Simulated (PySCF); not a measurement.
```xyz
13
charge -1, multiplicity 1
C     2.2714   -0.5679    0.0856
C     1.3261    0.4077    0.1425
C    -0.0558    0.3203   -0.0142
C    -0.7992   -0.8167   -0.3632
C    -2.1585   -0.4364   -0.2893
N    -2.2813    0.8444    0.1874
C    -1.0185    1.2706    0.2895
H     1.9560   -1.5960   -0.1136
H     3.2704   -0.3099    0.4859
H     1.8111    1.3324    0.5506
H    -0.3905   -1.7597   -0.5888
H    -3.0037   -1.0813   -0.5080
H    -0.8281    2.3472    0.3843
```

Geometry: a distorted geometry made from a computed GFN2-xTB structure, not a minimum.

Work out the structure from the coordinates.

It has 13 atoms: 6 carbon, 6 hydrogen and 1 nitrogen (C6H6N(-)). Its SMILES string is `C=Cc1cc[n-]c1`. Independent rings (smallest set): 1 of 5 members, 1 of them aromatic. Among its groups: alkene. Coordination: 6 C trigonal planar; 1 N bent.

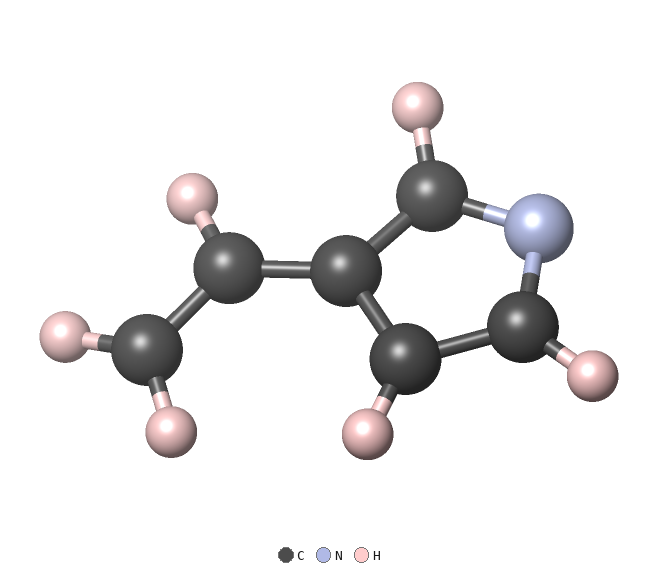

Time and hardware: the TDDFT B3LYP/def2-SVPD run behind this (13 atoms in its input) took 22 s of wall time on one thread (processor not recorded).
